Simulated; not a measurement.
# 2H-CrSSe monolayer in a perpendicular field

Aim: how the 2H-CrSSe monolayer screens a field along its normal, and what the field does to its bands. A positive field points along +c.

Method: plane-wave DFT, PBE-D3(BJ), built-in PAW.

### 1. Set-up

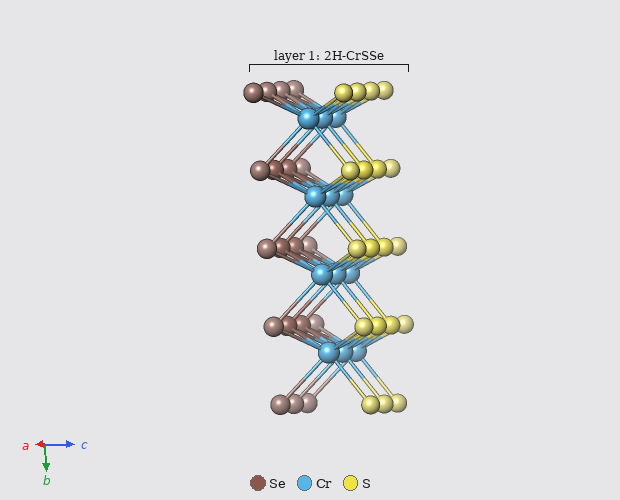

Start, viewed from the side, with the c axis across the page; selenium brown, chromium blue, sulfur yellow. 2×3×1 cells are drawn. Some periodic images of atoms are drawn too.

The cell holds 3 atoms: 1 Se, 1 Cr and 1 S. Its edges and angles: a = 3.125 Å, b = 3.125 Å, c = 37.248 Å, α = 90.0°, β = 90.0°, γ = 120.0°. Vacuum lies along c.

### 2. Relaxing the slab

The starting cell is a guess, so the in-plane lattice and the atoms are relaxed first, with the slab cut off from its images along the normal.

Contents of input.yaml:

```yaml
crystal:
  lattice:
    - [3.125, 0.0, 0.0]
    - [-1.5625, 2.7063293868, 0.0]
    - [0.0, 0.0, 37.2484613474]
  atoms:
    - { symbol: Se, position: [0.3333333333, 0.6666666667, 0.4577370281] }
    - { symbol: Cr, position: [0.0, 0.0, 0.5030645829] }
    - { symbol: S, position: [0.3333333333, 0.6666666667, 0.5422629719] }
  periodic: [true, true, false]
kpoints:
  mp_grid: { grid: [12, 12, 1] }
hamiltonian:
  xc: pbe
  dispersion: d3bj
scf:
  occupations: { method: fermi_dirac, width: 0.05 }
  convergence: { dr2_threshold: 1.0e-09 }
relax:
  f_tol: 0.004
  max_steps: 90
  cell: {}
output:
  write_potential: true
  write_density: true
  volumetric_format: npy
```

On the command line:

```sh
> dft run input.yaml --threads 2 --pin off --max-ram 3072MiB --backend cpu --events-out ev --progress --plain --runs-dir out
```

Numbers of over 12 decimals in the logs are rounded to 6 here.

Log:

```text
Warning: relax.cell: scf.convergence.dr2_threshold = 1e-9 eV is looser than the 1.73528729265e-10 eV advised for a relaxation that steers and ends on the stress (1e-10 eV for each atom of the cell: 3, times the square of relax.cell.stress_2d_tol = 0.05 N/m over 13.1 Å (the atoms' height at the walk's start and 5 Å past either face), 3.803e-2 GPa, over a crystal's default 0.05). What an SCF threshold leaves in a stress goes as its square root, and in the free energy as the threshold itself, and one threshold admits the most on a small cell: [figures from the program's tests cut] Set scf.convergence.dr2_threshold to 1.73528729265e-10 eV or tighter. [rest of the remark cut]
Engine: dft, aarch64-unknown-linux-gnu
Pseudopotentials: kind: paw
Pseudopotential: Se, paw, valence charge 16, recommended cutoff 420 eV (normal), Se.paw
Pseudopotential: Cr, paw, valence charge 14, recommended cutoff 420 eV (normal), Cr.paw
Pseudopotential: S, paw, valence charge 6, recommended cutoff 420 eV (normal), S.paw
Functional definition: PBE
  parameter kappa = 0.804
  parameter beta = 0.066725
  exchange = pbe_x(kappa = kappa, mu = beta*pi^2/3)
  correlation = pbe_c(beta = beta)
Crystal: 3 atoms, lattice volume = 315.021 Å³
Basis set: ecut = 420 eV, 6113 PW (Γ), exchange–correlation on 48×48×500 points (8 copies of the dense FFT grid, shifted against one another)
Bands: 22, of which v1, the nominal top of the filled ones, is band 18 counted from 1 (17 counted from 0)
Symmetry: 6 space group operations
Space group: P3m1 (ITA 156), of the structure as read, at distance tolerance 6.8e-5 Å
k-points: 19 of 144 (time reversal used)
Non-local potential: Se, projectors of the file, l = 0: 2, l = 1: 2, l = 2: 3, l = 3: 1
Non-local potential: Cr, projectors of the file, l = 0: 3, l = 1: 2, l = 2: 3, l = 3: 1
Non-local potential: S, projectors of the file, l = 0: 2, l = 1: 2, l = 2: 2
PAW form: soft (Blöchl's): semilocal exchange-correlation on the pseudo side does not see the compensation charge
PAW one-centre angular grid: Se, 590 points (default); XC on 64 Gauss nodes
PAW one-centre angular grid: Cr, 590 points (default); XC on 64 Gauss nodes
PAW one-centre angular grid: S, 110 points (default); XC on 64 Gauss nodes
Initial density: superposition of atomic densities (neutral atoms: chi_scale 0, normalization atom), corrected by the library's trained network
Initial wavefunctions: pseudopotential atomic-orbital guess
Functional: x = pbe(κ = 0.804, μ = 0.219515), c = pbe(β = 0.066725)
SCF iter   1: F=—  HF=-9751.406483 eV  |F-HF|=—  |Δ(HF+E_count)|=         —  Δρ=3.37e-3  dr2=2.01e-1  ethr=1.77e-3  ⟨swp⟩=13.6  Hψ=3209  notcnv=0
preconditioner: auto → Resta (q_TF=auto, 1.901 Å⁻¹)  ε∞=2.7  [insulator: Δε(μ)=0.917 eV  Ē_g=6.882 eV  σ=0.050 eV  W_gap=1.00  n_scr=22 (ndim 8)  ℏωp=8.9 eV  f_vac=0.808  D(μ)=0.00/eV (n_scr^D=0)  ε∞_Penn≈2.7  vacuum switching on, ρ_ref=3.4e-3 e/Å³]
SCF iter   2: F=—  HF=-9751.466285 eV  |F-HF|=—  |Δ(HF+E_count)|=   5.98e-2  Δρ=9.34e-3  dr2=1.07e0  ethr=5.59e-4  ⟨swp⟩=3.9  Hψ=892  notcnv=0  recentre
SCF iter   3: F=—  HF=-9751.395983 eV  |F-HF|=—  |Δ(HF+E_count)|=   7.03e-2  Δρ=2.36e-3  dr2=2.66e-2  ethr=5.59e-4  ⟨swp⟩=2.8  Hψ=687  notcnv=0
SCF iter   4: F=—  HF=-9751.394963 eV  |F-HF|=—  |Δ(HF+E_count)|=   1.02e-3  Δρ=9.96e-4  dr2=1.32e-3  ethr=7.39e-5  ⟨swp⟩=2.3  Hψ=780  notcnv=0
SCF iter   5: F=—  HF=-9751.396526 eV  |F-HF|=—  |Δ(HF+E_count)|=   1.56e-3  Δρ=3.34e-4  dr2=4.35e-4  ethr=3.67e-6  ⟨swp⟩=3.5  Hψ=867  notcnv=0
SCF iter   6: F=—  HF=-9751.396746 eV  |F-HF|=—  |Δ(HF+E_count)|=   2.20e-4  Δρ=1.01e-4  dr2=3.97e-5  ethr=1.21e-6  ⟨swp⟩=2.5  Hψ=553  notcnv=0
SCF iter   7: F=—  HF=-9751.396806 eV  |F-HF|=—  |Δ(HF+E_count)|=   5.94e-5  Δρ=2.12e-5  dr2=1.29e-6  ethr=1.10e-7  ⟨swp⟩=3.2  Hψ=816  notcnv=0
SCF iter   8: F=—  HF=-9751.396711 eV  |F-HF|=—  |Δ(HF+E_count)|=   9.49e-5  Δρ=2.56e-5  dr2=2.85e-6  ethr=3.59e-9  ⟨swp⟩=3.0  Hψ=920  notcnv=0
SCF iter   9: F=—  HF=-9751.396711 eV  |F-HF|=—  |Δ(HF+E_count)|=   3.56e-7  Δρ=5.48e-6  dr2=1.58e-7  ethr=3.59e-9  ⟨swp⟩=2.4  Hψ=769  notcnv=0
SCF iter  10: F=—  HF=-9751.396711 eV  |F-HF|=—  |Δ(HF+E_count)|=   4.60e-8  Δρ=2.49e-6  dr2=2.41e-8  ethr=4.40e-10  ⟨swp⟩=3.1  Hψ=875  notcnv=0
SCF iter  11: F=—  HF=-9751.396711 eV  |F-HF|=—  |Δ(HF+E_count)|=   2.12e-9  Δρ=7.74e-7  dr2=1.68e-8  ethr=6.70e-11  ⟨swp⟩=3.0  Hψ=886  notcnv=0
SCF iter  12: F=—  HF=-9751.396711 eV  |F-HF|=—  |Δ(HF+E_count)|=   4.71e-9  Δρ=5.18e-7  dr2=2.87e-9  ethr=4.67e-11  ⟨swp⟩=2.4  Hψ=575  notcnv=0
SCF iter  13: F=-9751.396711 eV  HF=-9751.396711 eV  |F-HF|=1.68e-9  |Δ(HF+E_count)|=   3.87e-9  Δρ=1.71e-7  dr2=1.73e-10  ethr=2.78e-12  ⟨swp⟩=11.4  Hψ=2713  notcnv=0
SCF 1 converged in 13 iterations: F = -9751.396711 eV  dr2 = 1.73e-10
  greatest PAW one-centre occupation: 1.000 electrons in one spin orbital (limit 2), on the Cr atom at site 1 (counted from 0), in its partial waves of l = 0
relax step   1: F+E_penalty+E_count = -9751.39671057 eV  Δ(F+E_penalty+E_count) = +0.000e0 eV  max|allowed force component| = 1.057e0 eV/Å  Δτ_max = 0.0000 Å  P = -2.903 N/m  Ω = 315.021 Å³  fix = [c, alpha, beta]  reactions: c +0.000 N/m  (13 SCF iters, accepted)
Crystal: 3 atoms, lattice volume = 314.136 Å³
Basis set: ecut = 420 eV, 6089 PW (Γ), exchange–correlation on 48×48×500 points (8 copies of the dense FFT grid, shifted against one another)
Initial density: handed on by an earlier stage of this run
Initial wavefunctions: those handed on with the density
iter 1 solved again at ethr=1.28e-4 eV; its pass at ethr=3.10e-3 eV (dr2=4.60e-2 eV) is discarded
SCF iter   1: F=—  HF=-9751.461762 eV  |F-HF|=—  |Δ(HF+E_count)|=         —  Δρ=3.40e-3  dr2=4.89e-2  ethr=1.28e-4  ⟨swp⟩=2.1  Hψ=3061  notcnv=0
preconditioner: auto → Resta (q_TF=auto, 1.901 Å⁻¹)  ε∞=2.6  [insulator: Δε(μ)=0.785 eV  Ē_g=7.071 eV  σ=0.050 eV  W_gap=1.00  n_scr=22 (ndim 8)  ℏωp=8.9 eV  f_vac=0.814  D(μ)=0.00/eV (n_scr^D=0)  ε∞_Penn≈2.6  vacuum switching on, ρ_ref=3.6e-3 e/Å³]
SCF iter   2: F=—  HF=-9751.483182 eV  |F-HF|=—  |Δ(HF+E_count)|=   2.14e-2  Δρ=8.30e-3  dr2=3.09e-1  ethr=1.28e-4  ⟨swp⟩=3.3  Hψ=870  notcnv=0  recentre
SCF iter   3: F=—  HF=-9751.457708 eV  |F-HF|=—  |Δ(HF+E_count)|=   2.55e-2  Δρ=1.89e-3  dr2=1.35e-2  ethr=1.28e-4  ⟨swp⟩=3.2  Hψ=889  notcnv=0
SCF iter   4: F=—  HF=-9751.456495 eV  |F-HF|=—  |Δ(HF+E_count)|=   1.21e-3  Δρ=7.42e-4  dr2=2.55e-3  ethr=3.74e-5  ⟨swp⟩=1.7  Hψ=548  notcnv=0
SCF iter   5: F=—  HF=-9751.456334 eV  |F-HF|=—  |Δ(HF+E_count)|=   1.62e-4  Δρ=2.28e-4  dr2=8.36e-5  ethr=7.08e-6  ⟨swp⟩=2.7  Hψ=838  notcnv=0
[...]
SCF iter   2: F=—  HF=-9751.465376 eV  |F-HF|=—  |Δ(HF+E_count)|=   9.40e-4  Δρ=2.08e-3  dr2=1.98e-2  ethr=1.09e-5  ⟨swp⟩=2.4  Hψ=738  notcnv=0  recentre
SCF iter   3: F=—  HF=-9751.463931 eV  |F-HF|=—  |Δ(HF+E_count)|=   1.44e-3  Δρ=6.81e-4  dr2=1.60e-3  ethr=1.09e-5  ⟨swp⟩=3.5  Hψ=903  notcnv=0
SCF iter   4: F=—  HF=-9751.463719 eV  |F-HF|=—  |Δ(HF+E_count)|=   2.12e-4  Δρ=1.80e-4  dr2=2.60e-4  ethr=4.45e-6  ⟨swp⟩=2.3  Hψ=590  notcnv=0
SCF iter   5: F=—  HF=-9751.463689 eV  |F-HF|=—  |Δ(HF+E_count)|=   2.96e-5  Δρ=9.86e-5  dr2=2.61e-5  ethr=7.23e-7  ⟨swp⟩=2.6  Hψ=633  notcnv=0
SCF iter   6: F=—  HF=-9751.463695 eV  |F-HF|=—  |Δ(HF+E_count)|=   5.64e-6  Δρ=4.22e-5  dr2=5.43e-6  ethr=7.26e-8  ⟨swp⟩=2.8  Hψ=748  notcnv=0
SCF iter   7: F=—  HF=-9751.463697 eV  |F-HF|=—  |Δ(HF+E_count)|=   2.60e-6  Δρ=6.55e-6  dr2=2.10e-7  ethr=1.51e-8  ⟨swp⟩=3.0  Hψ=762  notcnv=0
SCF iter   8: F=—  HF=-9751.463605 eV  |F-HF|=—  |Δ(HF+E_count)|=   9.23e-5  Δρ=2.43e-6  dr2=2.29e-8  ethr=5.85e-10  ⟨swp⟩=3.0  Hψ=716  notcnv=0
SCF iter   9: F=—  HF=-9751.463605 eV  |F-HF|=—  |Δ(HF+E_count)|=   4.82e-8  Δρ=1.39e-6  dr2=6.71e-9  ethr=6.36e-11  ⟨swp⟩=2.3  Hψ=670  notcnv=0
SCF iter  10: F=-9751.463605 eV  HF=-9751.463605 eV  |F-HF|=4.51e-10  |Δ(HF+E_count)|=   7.84e-9  Δρ=3.66e-7  dr2=6.13e-10  ethr=2.78e-12  ⟨swp⟩=9.9  Hψ=3328  notcnv=0
SCF 3 converged in 10 iterations: F = -9751.463605 eV  dr2 = 6.13e-10
relax step   3: F+E_penalty+E_count = -9751.46360517 eV  Δ(F+E_penalty+E_count) = -7.391e-3 eV  max|allowed force component| = 7.196e-2 eV/Å  Δτ_max = 0.0187 Å  P = -0.276 N/m  Ω = 309.638 Å³  energy of the carried Pulay correction = +1.293e-4 eV  fix = [c, alpha, beta]  reactions: c -0.000 N/m  (10 SCF iters, accepted)
[...]
relax step   4: F+E_penalty+E_count = -9751.46396124 eV  Δ(F+E_penalty+E_count) = -3.561e-4 eV  max|allowed force component| = 1.804e-2 eV/Å  Δτ_max = 0.0015 Å  P = -0.007 N/m  Ω = 308.652 Å³  energy of the carried Pulay correction = +1.532e-4 eV  fix = [c, alpha, beta]  reactions: c -0.000 N/m  (9 SCF iters, accepted)
[...]
relax step   5: F+E_penalty+E_count = -9751.46396877 eV  Δ(F+E_penalty+E_count) = -7.532e-6 eV  max|allowed force component| = 6.758e-4 eV/Å  Δτ_max = 0.0005 Å  P = -0.001 N/m  Ω = 308.651 Å³  energy of the carried Pulay correction = +1.532e-4 eV  fix = [c, alpha, beta]  reactions: c -0.000 N/m  (7 SCF iters, accepted)
Initial wavefunctions: pseudopotential atomic-orbital guess (no wavefunctions were taken with the density)
iter 1 solved again at ethr=2.37e-7 eV; its pass at ethr=3.10e-3 eV (dr2=8.53e-5 eV) is discarded
SCF iter   1: F=—  HF=-9751.463845 eV  |F-HF|=—  |Δ(HF+E_count)|=         —  Δρ=5.79e-6  dr2=1.73e-8  ethr=2.37e-7  ⟨swp⟩=5.5  Hψ=5019  notcnv=0
eigensolver tolerance schedule: the retry pair's looser diagonalisation over-reported the residual by 4917.06 of it (diagonalisation noise at 0.60 of the residual, at the tolerance the schedule requests for it); recorded, not acted on — ethr = c·dr2/N_el stays at c = 1.0e-1
preconditioner: auto → Resta (q_TF=auto, 1.907 Å⁻¹)  ε∞=2.6  [insulator: Δε(μ)=0.907 eV  Ē_g=7.147 eV  σ=0.050 eV  W_gap=1.00  n_scr=22 (ndim 8)  ℏωp=9.0 eV  f_vac=0.811  D(μ)=0.00/eV (n_scr^D=0)  ε∞_Penn≈2.6  vacuum switching on, ρ_ref=3.7e-3 e/Å³]
SCF iter   2: F=—  HF=-9751.463812 eV  |F-HF|=—  |Δ(HF+E_count)|=   3.30e-5  Δρ=3.92e-6  dr2=2.09e-8  ethr=4.82e-11  ⟨swp⟩=5.2  Hψ=1427  notcnv=0
SCF iter   3: F=—  HF=-9751.463812 eV  |F-HF|=—  |Δ(HF+E_count)|=   2.14e-8  Δρ=5.52e-6  dr2=1.33e-7  ethr=4.82e-11  ⟨swp⟩=2.4  Hψ=660  notcnv=0  recentre
SCF iter   4: F=—  HF=-9751.463812 eV  |F-HF|=—  |Δ(HF+E_count)|=   9.51e-9  Δρ=1.97e-6  dr2=1.23e-8  ethr=4.82e-11  ⟨swp⟩=3.0  Hψ=776  notcnv=0
SCF iter   5: F=—  HF=-9751.463812 eV  |F-HF|=—  |Δ(HF+E_count)|=  8.17e-10  Δρ=4.42e-7  dr2=2.09e-9  ethr=3.43e-11  ⟨swp⟩=2.1  Hψ=461  notcnv=0
SCF iter   6: F=-9751.463812 eV  HF=-9751.463812 eV  |F-HF|=1.76e-10  |Δ(HF+E_count)|=  1.31e-10  Δρ=1.94e-7  dr2=3.66e-11  ethr=2.78e-12  ⟨swp⟩=11.5  Hψ=3269  notcnv=0
SCF 6 converged in 6 iterations: F = -9751.463812 eV  dr2 = 3.66e-11
relax step   6: F+E_penalty+E_count = -9751.46381157 eV  Δ(F+E_penalty+E_count) = +1.572e-4 eV  max|allowed force component| = 6.531e-4 eV/Å  Δτ_max = 0.0000 Å  P = +0.000 N/m  Ω = 308.651 Å³  fix = [c, alpha, beta]  reactions: c +0.000 N/m  stress off target by 3.47e-4 N/m on what of the cell is left free  SCF on the basis re-selected at this cell (its energy is not comparable with the rows above)  (6 SCF iters)
basis re-selected at this cell: Δ(F+E_penalty+E_count) = +1.572e-4 eV, ΔP = +0.001 N/m vs the last step (what re-selecting the basis moved, of the pressure what is left beyond the Pulay correction that the steps carried, after the strain that the cell walked since its last selection, with what the two solves' SCF thresholds leave and, on support functions, any second-order correction that the steps lacked; it is no m [...]
WARN: The output density's exchange-correlation potential varies sharply where the density is thin. Do not read a vacuum level from v_tot or v_xc, or from such a field of the output density. On a cell that repeats whose density bears no net charge and no dipole along the vacuum's axis use v_es (v_loc + v_h of the components); under efield.dipole_correction with no amplitude use v_es + v_field, which holds any externa [...]
SCF converged after 6 iterations
Free energy (F): -9751.463812 eV
Harris-Foulkes:  -9751.463812 eV  (|F-HF|=1.76e-10)
Internal energy: -9751.463803 eV  (E = F + TS)
E sigma→0 (E₀):  -9751.463808 eV
Entropy (-TS):   -0.000008 eV (-0.003 meV/atom)
Fermi energy:    -5.063118 eV
--- Per-component energies (eV) ---
  E_band       = -1165.151944
  E_kinetic    = 571.006012
  E_local      = -115792.512664  (includes V_loc(G=0)·N_el)
  E_nonlocal   = -488.253683
  E_hartree    = 57467.800688
  E_xc         = -342.190909
  E_vxc        = -365.430963  (∫ρ·V_xc dr)
  E_paw        = -3706.637408  (= ΣΔE_a)
  E_vpaw       = -25.562231  (= ΣTr[D̂ρ^β])
  E_aug_tail   = -0.000209  (compensation charges beyond the density's cutoff)
  E_ewald      = 52540.202235
  E_disp       = -0.877867  (pairwise vdW)
  E_smearing   = -0.000008  (= −TS)
  E_closure    = 0.000000  (closes the sum)
  Σ components = -9751.463812   (vs F -9751.463812, Δ=0.00e0)
--- Forces (eV/Å), atoms counted from 1 ---
  atom   1  Se     0.00000000    -0.00000000     0.00037197
  atom   2  Cr     0.00000000     0.00000000    -0.00065360
  atom   3  S      0.00000000     0.00000000     0.00028008
  max |Σ_I F_I| component: 1.55e-6 eV/Å
--- 2D stress c σ (N/m, compression-positive) ---
        0.000347       0.000000      -0.000000
        0.000000       0.000347      -0.000000
       -0.000000      -0.000000       0.000000
  P = ½ c Tr σ = 0.0003 N/m
--- Band table (eV; the first three rows and the last of 19) ---
  k-point 0: bands = [... 14 lower, -7.4418, -6.4051, -6.4051, -5.5861, -2.7123, -2.7123, -2.2861, -2.2861]
  k-point 1: bands = [... 14 lower, -7.3986, -6.5117, -6.4733, -5.5981, -3.0030, -2.8326, -2.7302, -2.3995]
  k-point 2: bands = [... 14 lower, -7.3342, -6.7121, -6.7107, -5.7178, -3.7164, -3.3903, -3.0610, -2.3956]
  k-point 18: bands = [... 14 lower, -9.0313, -8.9530, -7.2438, -5.5323, -4.6253, -3.6479, -3.4281, -2.0206]
  the weakly bound empty levels are not read free of the cell's end (no_gap_told)
--- Relaxed structure (5 steps of the walk, 5 accepted, 1 SCFs on fresh bases) ---
  F+E_penalty+E_count = -9751.46381157 eV   max|allowed force component| = 6.531e-4 eV/Å   (the final SCF, on the basis selected at the relaxed cell)
  cell:  # Å, volume = 308.6515 Å³
    - [3.093248, -2.350144416619481e-18, 0]
    - [-1.546624, 2.678831, 0]
    - [0, 0, 37.2484613474]
  atoms:
    - { symbol: Se, position: [0.333333, 0.666667, 0.459294] }
    - { symbol: Cr, position: [0, -3.700743415524894e-17, 0.502688] }
    - { symbol: S, position: [0.333333, 0.666667, 0.541082] }
```

Run time: 37 s. Hardware: 2 threads of Arm Neoverse V2, shared host; peak memory 0.56 GiB; 73 s of CPU time.

Step by step:

```csv
step,energy less that of the first step (eV),largest force component (eV/Å),volume (Å³)
1,0.0000,1.0568,315.02
2,-0.0595,0.2255,314.14
3,-0.0669,0.0720,309.64
4,-0.0673,0.0180,308.65
5,-0.0673,0.0007,308.65
6*,-0.0671,0.0007,308.65
```

Relaxation steps marked * repeat the geometry before them on a plane-wave basis chosen anew for their cell, so energy and pressure can jump there.

Forces are held to the 6 operations that the run works with; a distortion that breaks them can't arise in this run.

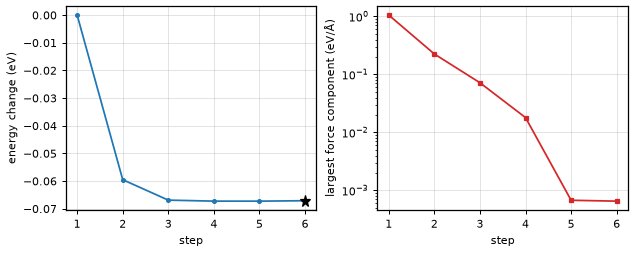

Energy and largest force along the relaxation. Stars mark steps on a basis chosen anew.

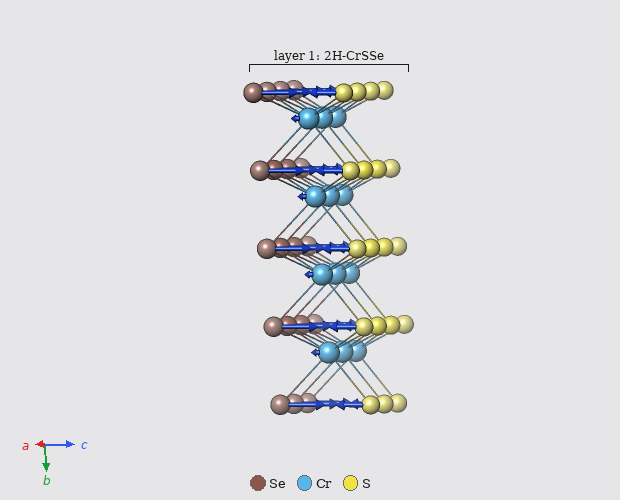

Displacements in the relaxation, exaggerated, measured against the changing cell; the longest in the cell stands for 0.06 Å. 2×3×1 cells are drawn. Some periodic images of atoms are drawn too.

```csv
cell as run,before,after,change
a (Å),3.125,3.093,-1.0 %
b (Å),3.125,3.093,-1.0 %
```

The atoms that moved most (Å, along periodic axes as changes of fractional coordinates times the final cell, across vacuum about the mean position):

```csv
atom,dx,dy,dz,length
Se1,0.000,0.000,0.058,0.058
S3,0.000,0.000,-0.044,0.044
Cr2,0.000,0.000,-0.014,0.014
```

The relaxed structure:

```cif
data_structure
_symmetry_space_group_name_H-M 'P 1'
_symmetry_Int_Tables_number 1
_cell_length_a 3.0932
_cell_length_b 3.0932
_cell_length_c 37.2485
_cell_angle_alpha 90.000
_cell_angle_beta 90.000
_cell_angle_gamma 120.000
_cell_volume 308.65
loop_
_atom_site_label
_atom_site_type_symbol
_atom_site_fract_x
_atom_site_fract_y
_atom_site_fract_z
_atom_site_occupancy
Se1 Se 0.33333 0.66667 0.45929 1
Cr2 Cr 0.00000 0.00000 0.50269 1
S3 S 0.33333 0.66667 0.54108 1
```

The lattice constant a goes from 3.125 to 3.093 Å.

(Continued in part 2 of 2.)

[Logs are printed without paths, hosts, clocks, repeated set-up lines and the standing remarks that a program may print on its own settings, such as how far it seeks lower states.]

[Hosts, paths, dates, database ids (printed as entryN), source tags and the programs' standing remarks are cut or masked in the printed files.]

[Maps of the electrostatic potential energy from the program leave out the sawtooth potential of an applied field or a dipole correction, so their vacuum need not be flat; planar profiles and work functions include it.]
